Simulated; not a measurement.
## Ionisation potential and electron affinity of AlP (honeycomb monolayer)

How far do hybrids and GW move each band edge of AlP (honeycomb monolayer) on an absolute scale?

Calculated with an electronic-structure code; density functionals and G0W0, plane waves, PAW, Coulomb interaction cut off across the vacuum.

## 1. The starting structure

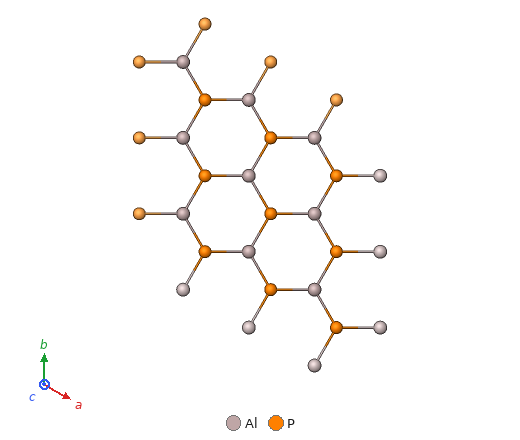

The cell as given, from above (aluminium light grey, phosphorus orange). 3×3×1 cells are drawn. Some periodic images of atoms are drawn too.

The cell holds 2 atoms: 1 Al and 1 P. Its edges and angles: a = 3.894 Å, b = 3.894 Å, c = 23.200 Å, α = 90.0°, β = 90.0°, γ = 120.0°. Vacuum lies along c.

The structure was relaxed with LDA. The runs that relaxed it are not among those shown. The Coulomb interaction is cut off across the vacuum.

## 2. LDA, 6×6×1 mesh

Levels along a band path, at the cheap level, show where the edges lie and whether the meshes to come will hold them.

This step: DFT, LDA, plane waves, PAW; PAW set soft_1.

input.yaml reads:

```yaml
crystal:
  lattice:
    - [3.8935174208, 0.0, 0.0]
    - [-1.9467587104, 3.3718849965, 0.0]
    - [0.0, 0.0, 23.2]
  atoms:
    - { symbol: Al, position: [0.3333333333, 0.6666666667, 0.4996058918] }
    - { symbol: P, position: [0.6666666667, 0.3333333333, 0.5003941082] }
  periodic: [true, true, false]
kpoints:
  mp_grid: { grid: [6, 6, 1] }
  band_path:
    path:
      - [0, 0, 0]
      - [0.5, 0, 0]
      - [0.3333333333333, 0.3333333333333, 0]
      - [0, 0, 0]
    npoints: 10
hamiltonian:
  xc: lda
  pseudopotentials: { kind: paw, paw: { folder: soft_1 }, xc_functional: pbe }
scf:
  occupations: { method: fermi_dirac, width: 0.02 }
  n_extra_bands: 4
output:
  eigenvalues: true
  write_density: true
  write_potential: true
  elf: true
  volumetric_format: npy
```

Command:

```sh
$ dft run input.yaml --threads 4 --pin off --max-ram 17510MiB --backend cpu --events-out ev --progress --plain --runs-dir out
```

Numbers of over 12 decimals in the logs are rounded to 6 here.

Log:

```text
scf.n_extra_bands = 4 over 4 filled bands (N_el = 8.0): the run solves 8 bands
Engine: dft, aarch64-unknown-linux-gnu
Pseudopotentials: kind: paw
Pseudopotential: Al, paw, valence charge 3, recommended cutoff 420 eV (normal), soft_1/Al.paw
Pseudopotential: P, paw, valence charge 5, recommended cutoff 420 eV (normal), soft_1/P.paw
Functional definition: SPW92
  exchange = slater_x
  correlation = pw_c
Crystal: 2 atoms, lattice volume = 304.581 Å³
Basis set: ecut = 420 eV, 6005 PW (Γ)
Bands: 8, of which v1, the nominal top of the filled ones, is band 4 counted from 1 (3 counted from 0)
Symmetry: 6 space group operations
Space group: P3m1 (ITA 156), of the structure as read, at distance tolerance 6.7e-5 Å
k-points: 7 of 36 (time reversal used)
Non-local potential: Al, projectors of the file, l = 0: 2, l = 1: 2, l = 2: 1
Non-local potential: P, projectors of the file, l = 0: 2, l = 1: 2, l = 2: 1
PAW form: soft (Blöchl's): semilocal exchange-correlation on the pseudo side does not see the compensation charge
PAW frozen core: Al, regenerated for the run's functional, and the local potential with it (the file was generated under x = pbe(κ = 0.804, μ = 0.219515), c = pbe(β = 0.066725))
PAW frozen core: P, regenerated for the run's functional, and the local potential with it (the file was generated under x = pbe(κ = 0.804, μ = 0.219515), c = pbe(β = 0.066725))
PAW one-centre angular grid: Al, 110 points (default); XC on 64 Gauss nodes
PAW one-centre angular grid: P, 110 points (default); XC on 64 Gauss nodes
Initial density: superposition of atomic densities (neutral atoms: chi_scale 0, normalization atom)
Initial wavefunctions: pseudopotential atomic-orbital guess
Functional: x = slater, c = lda
SCF iter   1: F=—  HF=-1239.556970 eV  |F-HF|=—  |Δ(HF+E_count)|=         —  Δρ=2.02e-2  dr2=2.26e0  ethr=3.10e-3  ⟨swp⟩=12.6  Hψ=823  notcnv=0
preconditioner: auto → none  [insulator: Δε(μ)=2.734 eV  Ē_g=9.659 eV  σ=0.020 eV  W_gap=1.00  n_scr=10 (ndim 8)  ℏωp=6.0 eV  f_vac=0.735  D(μ)=0.00/eV (n_scr^D=0)  ε∞_Penn≈1.4]
SCF iter   2: F=—  HF=-1238.816552 eV  |F-HF|=—  |Δ(HF+E_count)|=   7.40e-1  Δρ=7.72e-3  dr2=1.51e-1  ethr=3.10e-3  ⟨swp⟩=4.6  Hψ=222  notcnv=0
SCF iter   3: F=—  HF=-1238.769757 eV  |F-HF|=—  |Δ(HF+E_count)|=   4.68e-2  Δρ=3.20e-3  dr2=2.79e-2  ethr=1.88e-3  ⟨swp⟩=2.9  Hψ=110  notcnv=0
SCF iter   4: F=—  HF=-1238.766251 eV  |F-HF|=—  |Δ(HF+E_count)|=   3.51e-3  Δρ=1.53e-3  dr2=2.08e-2  ethr=3.49e-4  ⟨swp⟩=3.7  Hψ=135  notcnv=0
SCF iter   5: F=—  HF=-1238.761222 eV  |F-HF|=—  |Δ(HF+E_count)|=   5.03e-3  Δρ=3.82e-4  dr2=5.68e-4  ethr=2.60e-4  ⟨swp⟩=2.9  Hψ=105  notcnv=0
SCF iter   6: F=—  HF=-1238.761191 eV  |F-HF|=—  |Δ(HF+E_count)|=   3.11e-5  Δρ=6.09e-5  dr2=1.15e-5  ethr=7.10e-6  ⟨swp⟩=3.4  Hψ=148  notcnv=0
SCF iter   7: F=—  HF=-1238.761195 eV  |F-HF|=—  |Δ(HF+E_count)|=   3.35e-6  Δρ=2.62e-5  dr2=2.09e-6  ethr=1.44e-7  ⟨swp⟩=2.9  Hψ=96  notcnv=0
SCF iter   8: F=-1238.761194 eV  HF=-1238.761194 eV  |F-HF|=2.44e-8  |Δ(HF+E_count)|=   3.15e-7  Δρ=4.00e-6  dr2=5.19e-8  ethr=1.25e-9  ⟨swp⟩=5.3  Hψ=364  notcnv=0
SCF 1 converged in 8 iterations: F = -1238.761194 eV  dr2 = 5.19e-8
[...]
NSCF: frozen V_eff on 31 k-points
WARN: The output density's exchange-correlation potential varies sharply where the density is thin. Do not read a vacuum level from v_tot or v_xc, or from such a field of the output density. On a cell that repeats whose density bears no net charge and no dipole along the vacuum's axis use v_es (v_loc + v_h of the components); under efield.dipole_correction with no amplitude use v_es + v_field, which holds any externa [...]
SCF converged after 8 iterations
Free energy (F): -1238.761194 eV
Harris-Foulkes:  -1238.761194 eV  (|F-HF|=2.44e-8)
Internal energy: -1238.761194 eV  (E = F + TS)
E sigma→0 (E₀):  -1238.761194 eV
Fermi energy:    -4.410215 eV
--- Per-component energies (eV) ---
  E_band       = -78.189346
  E_kinetic    = 90.603630
  E_local      = -2327.594711  (includes V_loc(G=0)·N_el)
  E_nonlocal   = 44.896770
  E_hartree    = 1107.668557
  E_xc         = -108.387556
  E_vxc        = -89.146450  (∫ρ·V_xc dr)
  E_paw        = -974.715645  (= ΣΔE_a)
  E_vpaw       = -12.288938  (= ΣTr[D̂ρ^β])
  E_aug_tail   = -0.000004  (compensation charges beyond the density's cutoff)
  E_ewald      = 928.594696
  E_core_change = 0.173068  (= ΣΔE_core)
  E_smearing   = -0.000000  (= −TS)
  E_closure    = 0.000000  (closes the sum)
  Σ components = -1238.761194   (vs F -1238.761194, Δ=0.00e0)
--- Band table (eV; the first three rows and the last of 7) ---
  k-point 0: bands = ["-16.2316", "-7.5361", "-6.4658", "-6.4658", "-3.1386", "-1.0818", "-0.9973", "-0.9973"]
  k-point 1: bands = ["-15.9784", "-7.9326", "-7.2557", "-6.7902", "-2.4170", "-1.2172 (-1.2172°)", "-0.3094", "-0.2207"]
  k-point 2: bands = ["-15.3290", "-9.9487", "-7.2923", "-6.4962", "-2.9576", "-1.9112", "-0.1777", "1.2443"]
  k-point 6: bands = ["-14.6299", "-10.6680", "-9.1428", "-5.5418", "-2.9439", "-0.2781", "0.4119", "0.7083"]
  ° read free of the cell's end (the report's vacuum.weakly_bound_levels)
```

It took 1.8 s on 4 threads of Arm Neoverse V2, shared host; peak memory 0.41 GiB.

In the SCF lines HF is the Harris–Foulkes energy and dr2 the Hartree energy of the density residual, in eV; the loop may stop once dr2 is under the threshold and the program's other checks hold. Hψ counts applications of the Hamiltonian.

This step gave:

| Item | Value |
| --- | --- |
| filled bands | 4 |
| gap | 2.271 eV |
| valence top at | K |
| conduction bottom at | M |
| least direct gap | 2.597 eV |
| cell height | 23.2 Å |
| thickness between outer atoms | 0.01829 Å |
| ionisation potential (top face) | 5.566 eV |
| electron affinity (top face) | 3.295 eV |

The gap is indirect, with the least direct gap 0.33 eV higher.

The planar mean of the electrostatic potential energy by height above the sheet's middle:

| height above the sheet's middle (Å) | planar mean of the electrostatic potential energy (eV) |
| --- | --- |
| -6 | -0.0244 |
| -5 | -0.0244 |
| -4 | -0.0254 |
| -3 | -0.0418 |
| -2 | -0.303 |
| -1 | -3.94 |
| 0 | -14.9 |
| 1 | -3.90 |
| 2 | -0.251 |
| 3 | 0.00736 |
| 4 | 0.0234 |
| 5 | 0.0243 |
| 6 | 0.0244 |

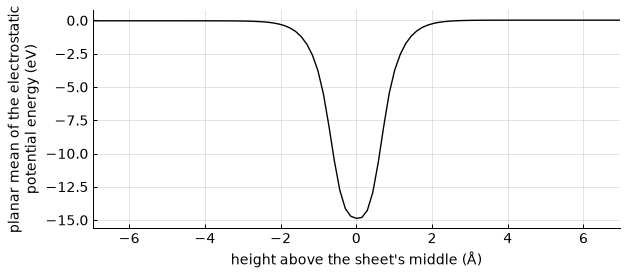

Planar mean of the electrostatic potential energy against height above the sheet's middle.

## 3. HSE06, 3×3×1 mesh

HSE06 mixes in a quarter of exact exchange at short range. Exchange couples all pairs of k points, which makes a full band path dear, so levels are read on the mesh and at chosen points.

This step: DFT, HSE06, plane waves, PAW; PAW set soft_1.

input.yaml reads:

```yaml
crystal:
  lattice:
    - [3.8935174208, 0.0, 0.0]
    - [-1.9467587104, 3.3718849965, 0.0]
    - [0.0, 0.0, 23.2]
  atoms:
    - { symbol: Al, position: [0.3333333333, 0.6666666667, 0.4996058918] }
    - { symbol: P, position: [0.6666666667, 0.3333333333, 0.5003941082] }
  periodic: [true, true, false]
kpoints:
  mp_grid: { grid: [3, 3, 1] }
  band_path:
    path: [[0.0, 0.0, 0.0], [0.5, 0.0, 0.0], [0.3333333333, 0.3333333333, 0.0]]
    npoints: 1
hamiltonian:
  xc: hse06
  pseudopotentials: { kind: paw, paw: { folder: soft_1 } }
scf:
  occupations: { method: fixed }
  n_extra_bands: 4
  convergence: { dr2_threshold: 1.0e-10 }
output:
  eigenvalues: true
```

Log:

```text
[...]
exact exchange: scf.exx.singularity resolves to wigner_seitz, which cuts the screened interaction at the faces of the exchange supercell's Wigner-Seitz cell, so that each pair interacts once, at the shortest of its separations (the periodic images that this leaves out come, for a point-like exchange hole, to about 0.001 eV on a filled level). The cut falls within the interaction's reach, and what an exchange supercel [...]
[...]
davidson cushion auto → on  (no smearing: the cushion is to keep the highest requested band from converging to the state above it; pin scf.eigensolver.cushion to override)
Crystal: 2 atoms, lattice volume = 304.581 Å³
Basis set: ecut = 420 eV, 6005 PW (Γ)
Bands: 8, of which v1, the nominal top of the filled ones, is band 4 counted from 1 (3 counted from 0)
Symmetry: 6 space group operations
[...]
k-points: 3 of 9 (time reversal used)
[...]
SCF 3 converged in 4 iterations: F = -1294.175316 eV  dr2 = 3.35e-11
hybrid outer 2: dexx = +3.194e-8 eV, tail = 1.23e-10 eV, Δε = 3.47e-4 eV (about 4.73e-6 eV left of the loop's levels)
the search or the solves at the SCF's close seem to have found levels that the self-consistency loop had missed (the run counts 1). By its estimate they hold under 1e-12 electrons; where the run keeps them, the occupations were computed again with them
NSCF: frozen V_eff on 3 k-points
hybrid SCF converged: 2 outer / 10 inner (+5 warm-up), last move |dexx| = 3.19e-8 eV, tail = 1.23e-10 eV
Stability not checked: this state was not tested for a lower state beside it, because the functional holds exact exchange (a hybrid, or Hartree-Fock), whose exchange loop this test does not read (fock_operator; see scf.lower_state_search)
Free energy (F): -1294.175316 eV
Frozen-core exchange: fock
[...]
Internal energy: -1294.175316 eV  (E = F + TS)
E sigma→0 (E₀):  -1294.175316 eV
Fermi energy:    -5.796697 eV
[...]
--- Band table (eV) ---
[...]
the weakly bound empty levels are not read free of the cell's end (exact_exchange)
```

Wall time 5.1 s (4 threads); peak memory 0.59 GiB; 16 s of CPU time.

Numbers from this step:

```yaml
gap: 3.283 eV
valence_top_at: K
conduction_bottom_at: M
least_direct_gap: 3.473 eV
cell_height: 23.2 Å
thickness_between_outer_atoms: 0.01829 Å
ionisation_potential_top_face: 5.824 eV
electron_affinity_top_face: 2.542 eV
exact_exchange_fraction: 0.25
```

The gap stands +1.01 eV against LDA.

## 4. PBE0, 3×3×1 mesh

PBE0 keeps its quarter of exact exchange at all distances, which suits crystals with ε∞ near 4 best.

This step: DFT, PBE0, plane waves, PAW; PAW set soft_1.

input.yaml, as its differences from that of step 3:

```diff
@@ -15,3 +15,3 @@
 hamiltonian:
-  xc: hse06
+  xc: pbe0
   pseudopotentials: { kind: paw, paw: { folder: soft_1 } }
@@ -20,3 +20,2 @@
   n_extra_bands: 4
-  convergence: { dr2_threshold: 1.0e-10 }
 output:
```

Log:

```text
[...]
Crystal: 2 atoms, lattice volume = 304.581 Å³
Basis set: ecut = 420 eV, 6005 PW (Γ)
Bands: 8, of which v1, the nominal top of the filled ones, is band 4 counted from 1 (3 counted from 0)
Symmetry: 6 space group operations
[...]
k-points: 3 of 9 (time reversal used)
[...]
SCF 3 converged in 2 iterations: F = -1294.523149 eV  dr2 = 5.16e-8
[...]
Free energy (F): -1294.523149 eV
Frozen-core exchange: fock
[...]
Internal energy: -1294.523149 eV  (E = F + TS)
E sigma→0 (E₀):  -1294.523149 eV
Fermi energy:    -6.166932 eV
[...]
--- Band table (eV) ---
[...]
the weakly bound empty levels are not read free of the cell's end (exact_exchange)
```

It took 5.1 s on 4 threads; peak memory 0.58 GiB; 16 s of CPU time.

Numbers from this step:

| Quantity | Value |
| --- | --- |
| gap | 4.005 eV |
| valence top at | K |
| conduction bottom at | M |
| least direct gap | 4.198 eV |
| ionisation potential (top face) | 6.195 eV |
| electron affinity (top face) | 2.190 eV |

The gap stands +1.73 eV against LDA.

## 5. G0W0@LDA, 101 bands, 6×6×1 mesh

G0W0 replaces the xc potential by the self-energy, built once from these orbitals. Only a window of levels is corrected, while the sums run over the empty bands that the input names. This step takes PAW set soft_1 files.

This step: G0W0 on LDA, plane waves, PAW; PAW set soft_1.

input.yaml reads:

```yaml
crystal:
  lattice:
    - [3.8935174208, 0.0, 0.0]
    - [-1.9467587104, 3.3718849965, 0.0]
    - [0.0, 0.0, 23.2]
  atoms:
    - { symbol: Al, position: [0.3333333333, 0.6666666667, 0.4996058918] }
    - { symbol: P, position: [0.6666666667, 0.3333333333, 0.5003941082] }
  periodic: [true, true, false]
kpoints:
  mp_grid: { grid: [6, 6, 1] }
hamiltonian:
  xc: lda
  pseudopotentials: { kind: paw, paw: { folder: soft_1 }, xc_functional: pbe }
scf:
  occupations: { method: fixed }
gw:
  n_empty_bands: 97
  ecut_chi: 27.0
  qp_bands: [v2, c2]
  qp_kpoints: band_edges
  screening: { model: contour_deformation }
```

Log:

```text
[...]
Crystal: 2 atoms, lattice volume = 304.581 Å³
Basis set: ecut = 420 eV, 6005 PW (Γ)
Bands: 8, of which v1, the nominal top of the filled ones, is band 4 counted from 1 (3 counted from 0)
Symmetry: 6 space group operations
[...]
k-points: 7 of 36 (time reversal used)
[...]
1     6     -1.2171    -3.7425    -2.8822    -7.5697  0.7741    -0.2394    -0.2721  root
[...]
6     3     -9.1427   -15.4258     2.7795   -12.1557  0.6854    -9.6461    -9.6332  root
     6     4     -5.5417   -14.1007     1.6167   -12.0597  0.7354    -5.9709    -5.9660  root
     6     5     -2.9438    -4.8687    -3.0612    -8.9288  0.7520    -1.9125    -1.9448  root
     6     6     -0.2780    -2.9276    -3.2094    -7.0202  0.7553     0.6512     0.6051  root
[key lines of the parts left out:]
SCF converged after 8 iterations
Free energy (F): -1238.761194 eV
Fermi energy:    -5.541726 eV
```

The job ended after 11 s (4 threads; peak memory 0.81 GiB; 40 s of CPU time).

Numbers from this step:

| Property | Result |
| --- | --- |
| bands summed | 101 |
| plane waves in the screening matrix | 109 |
| G0W0 gap on the mesh | 3.933 eV |
| k of the valence top | 0.3333, 0.3333, 0 |
| k of the conduction bottom | 0, -0.5, 0 |
| starting gap on the mesh | 2.271 eV |
| least direct G0W0 gap on the computed points | 4.021 eV |

The gap on the mesh goes from 2.27 eV to 3.93 eV, a correction of +1.66 eV, though a band edge has moved to another state.

(Continued in part 2 of 2.)

[Paths, hosts, dates, memory and timing lines, banners, echoed tables and standing remarks are left out of the program output.]

[Logs are printed without paths, hosts, clocks, repeated set-up lines and the standing remarks that a program may print on its own settings, such as how far it seeks lower states.]

[Runs of the session that timed out or met a known fault of the program may be left out.]

[Cells called generated may have been cut or substituted from an entry of the Crystallography Open Database or the Materials Project.]

[Hosts, paths, dates, database ids (printed as entryN), source tags and the programs' standing remarks are cut or masked in the printed files.]
